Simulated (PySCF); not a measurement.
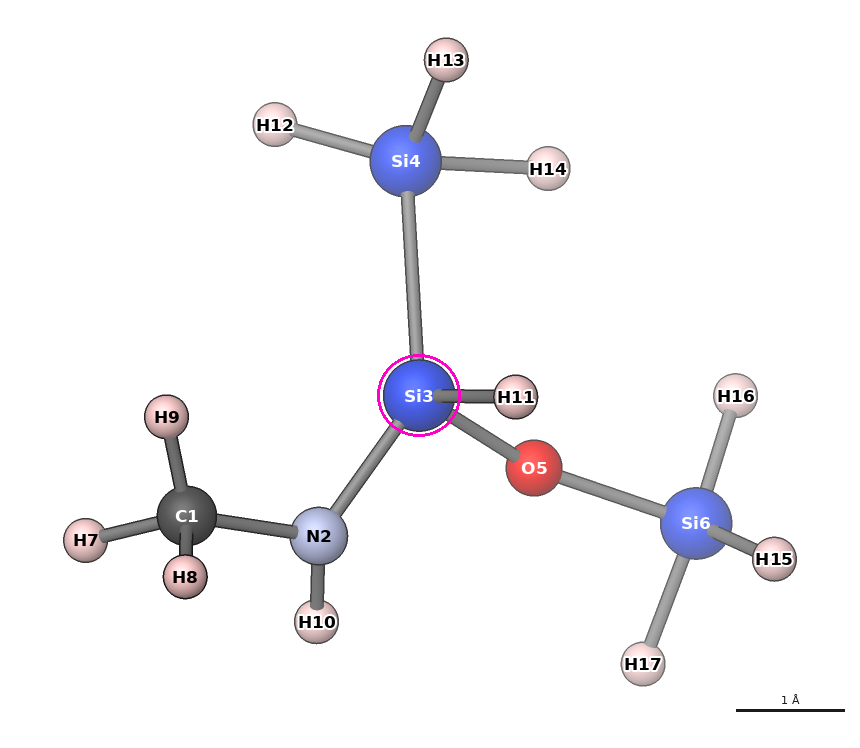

Orthographic view. Depth is shown by fading: the farther an atom, the more it takes the colour of the background. Geometry: a frame of a GFN2-xTB molecular-dynamics simulation, not a minimum.

Name the neighbours of the circled atom.

Answer. The circled atom is Si3; it is bonded to N2, Si4, O5, H11.

Of Si3 and H11, which is nearer the viewer?

Answer. H11; the bond to Si3 points away from the viewer, so it looks shorter than its 1.64 Å.

Which atom is nearest the viewer?

Answer. H8, 2.4 Å in front of the mean position.

What is the shortest path along bonds from the circled atom to H15?

Answer. Si3–O5–Si6–H15, 3 bonds; through space the two are 3.64 Å apart.

Cost: the PBE0/pcSseg-1 NMR shielding run behind this (17 atoms in its input) took 67 s (wall time) on one thread (processor not recorded).
